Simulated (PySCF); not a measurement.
**Run report: C$_{3}$H$_{3}$F$_{5}$S, excited-state calculation**

- system: C$_{3}$H$_{3}$F$_{5}$S
- method: TDDFT mPW1PW91/def2-SVP, vertical, gas phase, core orbitals frozen in the response (PySCF 2.14.0)

The geometry comes from this level: GFN2-xTB. It belongs to a series of runs on one base structure; here: mPW1PW91/def2-SVP; 3 states; grid level 1.

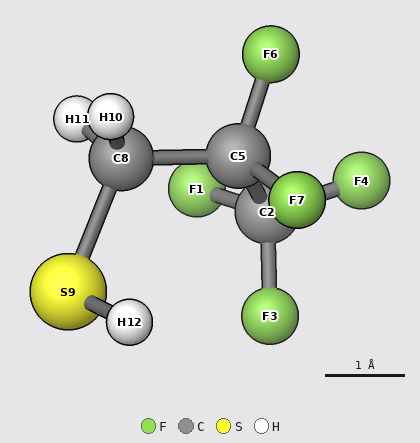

*The structure (ball-and-stick view, seen at a tilt; atoms are numbered from 1 in the order of the input).*

Bond lengths as drawn: C–C 1.52 to 1.56 Å, C–F 1.33 to 1.36 Å, C–H 1.09 Å, C–S 1.82 Å and H–S 1.33 Å.

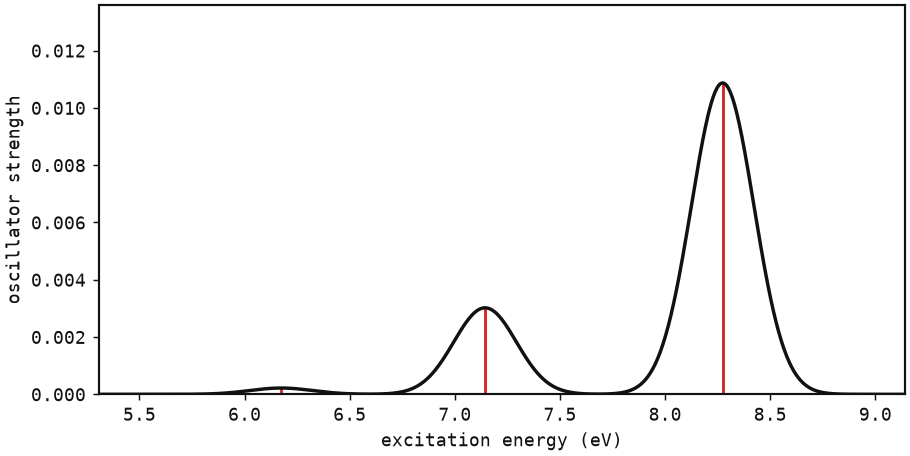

*Computed excitations as sticks (degenerate states added up, dark ones marked on the axis), with a Gaussian envelope of 0.35 eV full width at half maximum, scaled to the tallest.*

Of the 3 states the lowest lies at 6.17 eV (f = 0.000); the strongest line is at 8.27 eV, or 150 nm (f = 0.011).

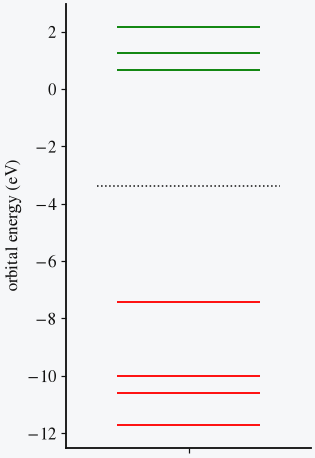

*Orbital energies near the frontier; the dotted line parts filled from empty levels, and levels within 0.02 eV of each other stand side by side.*

Highest filled −7.42 eV, lowest empty 0.65 eV, 8.07 eV apart.

The input and output of the run follow.

**Input**
```
{"job": {"kind": "uv", "xc": "mPW1PW91", "basis": "def2-SVP", "nstates": 3, "ntriplets": 5, "tda": false, "grid": 1}, "charge": 0, "multiplicity": 1}
F     -1.642018    -0.268589    -1.245381
C     -1.380801     0.349347    -0.090803
F     -1.176039     1.636626    -0.354939
F     -2.468944     0.261124     0.667694
C     -0.152755    -0.295335     0.612789
F     -0.586258    -1.422350     1.231605
F      0.245876     0.539987     1.602732
C      1.004344    -0.640666    -0.312951
S      1.655323     0.800350    -1.217397
H      1.795784    -1.092678     0.287180
H      0.661599    -1.351577    -1.064792
H      2.045085     1.483074    -0.141764
```

The first line tells a small driver script what to run in PySCF; the rest is the geometry in Å.

Command:
```bash
OMP_NUM_THREADS=1 python <driver script> task.json out
```

**Log**
```
final grid: 55776 points
cycle   1  E = -1012.5785273450  dE =  1.403e+00  |g| = 1.162e+00  |ddm| = 3.662e+00
cycle   2  E = -1012.2617782897  dE =  3.167e-01  |g| = 1.841e+00  |ddm| = 2.164e+00
cycle   3  E = -1012.8142901194  dE = -5.525e-01  |g| = 6.601e-02  |ddm| = 1.358e+00
cycle   4  E = -1012.8148357163  dE = -5.456e-04  |g| = 4.567e-02  |ddm| = 1.143e-01
cycle   5  E = -1012.8152889541  dE = -4.532e-04  |g| = 1.017e-02  |ddm| = 5.113e-02
cycle   6  E = -1012.8153091407  dE = -2.019e-05  |g| = 1.958e-03  |ddm| = 1.254e-02
cycle   7  E = -1012.8153099317  dE = -7.910e-07  |g| = 4.534e-04  |ddm| = 2.558e-03
cycle   8  E = -1012.8153099666  dE = -3.490e-08  |g| = 1.931e-04  |ddm| = 5.815e-04
cycle   9  E = -1012.8153099733  dE = -6.700e-09  |g| = 3.932e-05  |ddm| = 1.908e-04
cycle  10  E = -1012.8153099737  dE = -3.483e-10  |g| = 8.132e-06  |ddm| = 5.435e-05
converged SCF energy = -1012.8153099737

Static polarisability (au): isotropic 46.049, principal 40.990 43.191 53.965

Singlet excitations
state   eV       nm        f      main configurations
  1   6.1736    200.8   0.00022   H->L 0.99
  2   7.1435    173.6   0.00302   H->L+1 0.99
  3   8.2735    149.9   0.01087   H->L+2 0.76, H->L+3 0.23

Triplet excitations (Tamm-Dancoff, eV): 5.5007 6.3494 7.6810 8.0065 8.1521
```

**Summary**

- outcome: converged
- total energy: −1012.815310 hartree
- HOMO: −7.42 eV
- LUMO: 0.65 eV
- dipole moment: 1.80 D
- mean polarisability: 46.05 a.u.
- lowest singlet excitation: 6.17 eV
- hardware: 1 CPU thread, shared host
- wall time: 15 s
- peak memory: 0.63 GiB

**Remarks**

Settings chosen away from the usual ones: mPW1PW91/def2-SVP; 3 states; grid level 1.

Hardware used: one thread of Arm Neoverse V1. The machine was shared with other jobs.
